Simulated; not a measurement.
**RaBr₂: single-point calculation**

- system: RaBr₂ (Fm-3m, 3 atoms in the cell)
- method: DFT, PBEsol, plane waves, PAW, no spin polarisation

The structure was built on a prototype by a generator; it need not be a known phase. Figures and captions count atoms from 1; the log counts them from 0 in places.

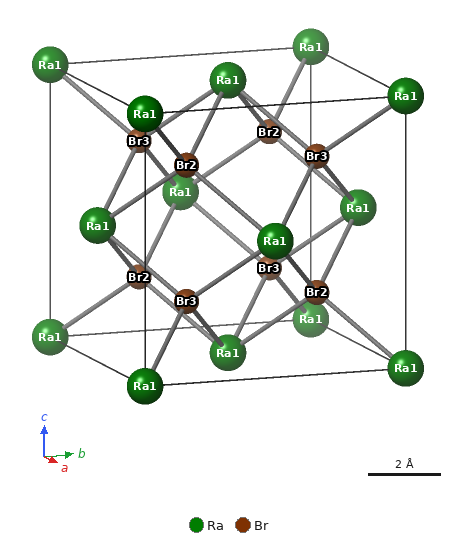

Figure 1. The structure (ball-and-stick view of the cell 4 times as large as that of the calculation, set on its symmetry axes, seen slightly off an axis; atoms are numbered from 1 in the order of the input). Near neighbours in the crystal (not all of them lie inside the picture): Ra has 8 Br at 3.37 Å; Br has 4 Ra at 3.37 Å.

**Input file**
```yaml
crystal:
  lattice:
    - [0.0, 3.8871817516, 3.8871817516]
    - [3.8871817516, 0.0, 3.8871817516]
    - [3.8871817516, 3.8871817516, 0.0]
  atoms:
    - { symbol: Ra, position: [0.0, 0.0, 0.0] }
    - { symbol: Br, position: [0.25, 0.25, 0.25] }
    - { symbol: Br, position: [0.75, 0.75, 0.75] }
basis:
  ecutwfc: 600
  ecutrho_ratio: 5
kpoints:
  mp_grid: { grid: [6, 6, 6] }
hamiltonian:
  xc: pbesol
scf:
  occupations: { method: gaussian, width: 0.025 }
output:
  forces: true
  stress: true
  write_density: true
  write_potential: true
  elf: true
  volumetric_format: npy
```

Launch command:
```bash
dft run input.yaml --threads 4 --pin off --max-ram 4096MiB --backend cpu --events-out ev --progress --plain --runs-dir out
```

**What the program printed**
```
Engine: dft, aarch64-unknown-linux-gnu
Pseudopotentials: kind: paw
Pseudopotential: Ra, paw, valence charge 20, recommended cutoff 540 eV (normal), Ra.paw
Pseudopotential: Br, paw, valence charge 7, recommended cutoff 420 eV (normal), Br.paw
Functional definition: PBEsol
  exchange = pbesol_x
  correlation = pbesol_c
Crystal: 3 atoms, lattice volume = 117.472 Å³
Basis set: ecut = 600 eV, 3839 PW (Γ), exchange–correlation on 100×100×100 points (8 copies of the dense FFT grid, shifted against one another)
Bands: 21, of which v1, the nominal top of the filled ones, is band 17 counted from 1 (16 counted from 0)
Symmetry: 48 space group operations
Space group: Fm-3m (ITA 225), of the structure as read, at distance tolerance 4.9e-5 Å
k-points: 16 of 216
Non-local potential: Ra, projectors of the file, l = 0: 3, l = 1: 3, l = 2: 3, l = 3: 3
Non-local potential: Br, projectors of the file, l = 0: 2, l = 1: 2, l = 2: 2
PAW form: soft (Blöchl's): semilocal exchange-correlation on the pseudo side does not see the compensation charge
PAW frozen core: Ra, regenerated for the run's functional, and the local potential with it (the file was generated under x = pbe(κ = 0.804, μ = 0.2195149727645171), c = pbe(β = 0.06672455060314922))
PAW frozen core: Br, regenerated for the run's functional, and the local potential with it (the file was generated under x = pbe(κ = 0.804, μ = 0.2195149727645171), c = pbe(β = 0.06672455060314922))
PAW one-centre angular grid: Ra, 590 points (default); XC on 64 Gauss nodes
PAW one-centre angular grid: Br, 110 points (default); XC on 64 Gauss nodes
Initial density: superposition of atomic densities (chi_scale 0.1, normalization cell, long waves kept (reshape's long-wave potential 0.00 eV rms))
Initial wavefunctions: pseudopotential atomic-orbital guess
Functional: x = pbesol(κ = 0.804, μ = 0.12345679012345678), c = pbesol(β = 0.046)
SCF iter   1: F=—  HF=-20667.111026 eV  |F-HF|=—  |Δ(HF+E_count)|=         —  Δρ=4.16e-2  dr2=5.06e0  ethr=3.10e-3  ⟨swp⟩=10.1  Hψ=2327  notcnv=0
preconditioner: auto → none  [insulator: Δε(μ)=3.220 eV  Ē_g=11.054 eV  σ=0.025 eV  W_gap=1.00  n_scr=14 (ndim 8)  ℏωp=16.1 eV  f_vac=0.052  D(μ)=0.00/eV (n_scr^D=0)  ε∞_Penn≈3.1]
SCF iter   2: F=—  HF=-20664.980280 eV  |F-HF|=—  |Δ(HF+E_count)|=    2.13e0  Δρ=1.27e-2  dr2=2.38e-1  ethr=3.10e-3  ⟨swp⟩=5.3  Hψ=1046  notcnv=0  defer=1
SCF iter   3: F=—  HF=-20664.915277 eV  |F-HF|=—  |Δ(HF+E_count)|=   6.50e-2  Δρ=4.57e-3  dr2=2.09e-2  ethr=7.00e-4  ⟨swp⟩=2.1  Hψ=585  notcnv=0
SCF iter   4: F=—  HF=-20664.918466 eV  |F-HF|=—  |Δ(HF+E_count)|=   3.19e-3  Δρ=1.18e-3  dr2=1.33e-3  ethr=6.15e-5  ⟨swp⟩=4.2  Hψ=715  notcnv=0
SCF iter   5: F=—  HF=-20664.919785 eV  |F-HF|=—  |Δ(HF+E_count)|=   1.32e-3  Δρ=1.78e-4  dr2=3.05e-5  ethr=3.90e-6  ⟨swp⟩=2.1  Hψ=554  notcnv=0
SCF iter   6: F=—  HF=-20664.919891 eV  |F-HF|=—  |Δ(HF+E_count)|=   1.06e-4  Δρ=1.18e-5  dr2=2.22e-7  ethr=8.98e-8  ⟨swp⟩=2.0  Hψ=529  notcnv=0
SCF iter   7: F=-20664.919892 eV  HF=-20664.919892 eV  |F-HF|=7.24e-10  |Δ(HF+E_count)|=   3.20e-7  Δρ=1.83e-6  dr2=5.85e-9  ethr=2.94e-10  ⟨swp⟩=15.4  Hψ=3506  notcnv=0
SCF 1 converged in 7 iterations: F = -20664.919892 eV  dr2 = 5.85e-9
  greatest PAW one-centre occupation: 0.994 electrons in one spin orbital (limit 2), on the Ra atom at site 0 (counted from 0), in its partial waves of l = 2
SCF converged after 7 iterations
Free energy (F): -20664.919892 eV
Harris-Foulkes:  -20664.919892 eV  (|F-HF|=7.24e-10)
Internal energy: -20664.919892 eV  (E = F + TS)
E sigma→0 (E₀):  -20664.919892 eV
Fermi energy:    5.982107 eV
--- Per-component energies (eV) ---
  E_band       = -654.301718
  E_kinetic    = 593.636939
  E_local      = -3923.361648  (includes V_loc(G=0)·N_el)
  E_nonlocal   = 629.496546
  E_hartree    = 1448.474301
  E_xc         = -1118.645412
  E_vxc        = -405.443279  (∫ρ·V_xc dr)
  E_paw        = -15665.602304  (= ΣΔE_a)
  E_vpaw       = -445.575885  (= ΣTr[D̂ρ^β])
  E_aug_tail   = 0.000229  (compensation charges beyond the density's cutoff)
  E_ewald      = -2629.321298
  E_core_change = 0.402755  (= ΣΔE_core)
  E_smearing   = -0.000000  (= −TS)
  E_closure    = -0.000000  (closes the sum)
  Σ components = -20664.919892   (vs F -20664.919892, Δ=0.00e0)
--- Forces (eV/Å), atoms counted from 1 ---
  atom   1  Ra    -0.00000000     0.00000000    -0.00000000
  atom   2  Br    -0.00000000     0.00000000     0.00000000
  atom   3  Br    -0.00000000    -0.00000000     0.00000000
  max |Σ_I F_I| component: 1.39e-17 eV/Å
--- Stress (GPa, compression-positive) ---
        0.008917      -0.000000       0.000000
       -0.000000       0.008917       0.000000
        0.000000       0.000000       0.008917
  P = ⅓ Tr σ = 0.0089 GPa (0.089 kbar)
--- Band table (eV; the first three rows and the last of 16) ---
  k-point 0: bands = ["-57.4796", "-57.4796", "-57.4750", "-57.4750", "-57.4750", "-23.5279", "-9.1040", "-8.6230", "-5.2903", "-5.2903", "-5.2903", "2.0288", "2.0288", "2.0288", "3.7069", "3.7069", "3.7069", "8.1196", "9.2902", "9.2902", "12.3094"]
  k-point 1: bands = ["-57.4796", "-57.4796", "-57.4750", "-57.4750", "-57.4750", "-23.5268", "-9.1108", "-8.6635", "-5.3018", "-5.3018", "-5.2362", "2.1333", "2.1333", "2.2567", "3.3904", "3.5995", "3.5995", "8.7331", "9.5033", "9.5033", "11.2748"]
  k-point 2: bands = ["-57.4796", "-57.4796", "-57.4750", "-57.4750", "-57.4750", "-23.5247", "-9.0919", "-8.7822", "-5.3245", "-5.3245", "-5.1097", "2.3729", "2.3729", "2.7063", "2.8887", "3.3754", "3.3754", "9.7994", "9.8499", "9.8499", "10.8913"]
  k-point 15: bands = ["-57.4796", "-57.4796", "-57.4750", "-57.4750", "-57.4750", "-23.5221", "-9.0776", "-8.9010", "-5.4001", "-5.2603", "-5.0064", "1.7499", "2.4761", "2.8643", "3.2822", "3.5837", "3.7863", "9.1872", "10.1128", "10.4587", "10.5678"]
```

**File rho_z.tsv**
```
# z_ang	rho[e/angstrom^3]
# format = dft-planar-average/11
# lattice	0.000000000	3.887181752	3.887181752
# lattice	3.887181752	0.000000000	3.887181752
# lattice	3.887181752	3.887181752	0.000000000
# sites	3
# site	88	0.000000000	0.000000000	0.000000000
# site	35	1.943590876	1.943590876	1.943590876
# site	35	5.830772627	5.830772627	5.830772627
0.000000	7.307451e-1
0.109946	6.900086e-1
0.219892	6.293219e-1
0.329838	6.063143e-1
0.439784	5.717744e-1
0.549731	4.909367e-1
0.659677	4.075663e-1
0.769623	3.541741e-1
0.879569	3.184052e-1
0.989515	2.872163e-1
1.099461	2.598360e-1
1.209407	2.368084e-1
1.319353	2.181845e-1
1.429299	2.037573e-1
1.539245	1.928118e-1
1.649192	1.843013e-1
1.759138	1.766988e-1
1.869084	1.683569e-1
1.979030	1.579701e-1
2.088976	1.451391e-1
2.198922	1.306168e-1
2.308868	1.159401e-1
2.418814	1.028623e-1
2.528760	9.276148e-2
2.638706	8.646133e-2
2.748653	8.433486e-2
2.858599	8.646133e-2
2.968545	9.276148e-2
3.078491	1.028623e-1
3.188437	1.159401e-1
3.298383	1.306168e-1
3.408329	1.451391e-1
3.518275	1.579701e-1
3.628221	1.683569e-1
3.738168	1.766988e-1
3.848114	1.843013e-1
3.958060	1.928118e-1
4.068006	2.037573e-1
4.177952	2.181845e-1
4.287898	2.368084e-1
4.397844	2.598360e-1
4.507790	2.872163e-1
4.617736	3.184052e-1
4.727682	3.541741e-1
4.837629	4.075663e-1
4.947575	4.909367e-1
5.057521	5.717744e-1
5.167467	6.063143e-1
5.277413	6.293219e-1
5.387359	6.900086e-1
```

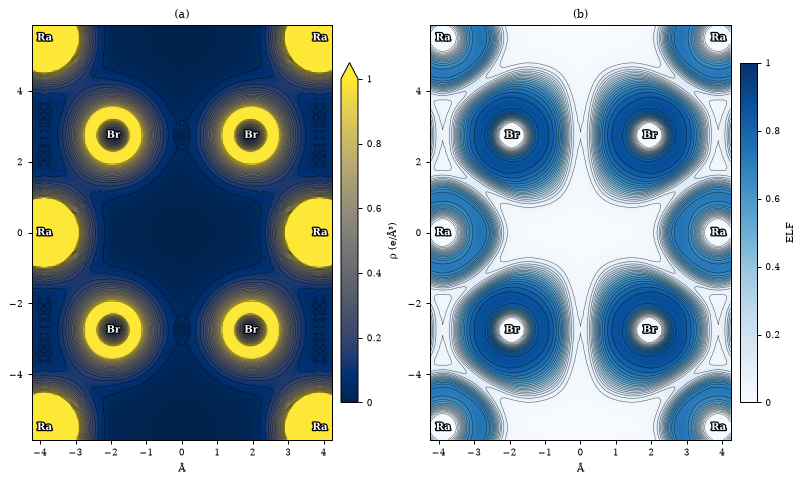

Figure 2. (a) valence pseudo-density; (b) ELF on the (011) plane of the conventional cell. Atoms in the plane: Ra and Br. The density dies away to nearly zero in the voids. The strong features right at Ra lie inside the PAW spheres (semicore, d or f shells) and say nothing about bonding. Core electrons are frozen (PAW), so the fields are smoothed inside the atomic spheres.

**Key numbers**

| quantity | value |
| --- | --- |
| outcome | converged |
| space group (tolerance 0.01 Å) | Fm-3m (225) |
| electrons treated | 34 |
| free energy | −20664.9199 eV |
| Fermi energy | 5.982 eV |
| gap on the k-point mesh | 4.28 eV |
| pressure | 0.01 GPa |
| largest force (length of the vector) | under 0.001 eV/Å |
| hardware | 4 threads of Arm Neoverse V2, 24 GiB of memory available, shared host |
| wall time | 1.5 s (CPU time 5 s) |
| peak memory | 0.66 GiB |

**Remarks**

Settings chosen away from the usual ones: scf.occupations.method = "gaussian", scf.occupations.width = 0.025. Spin–orbit coupling is left out, which matters for Ra.
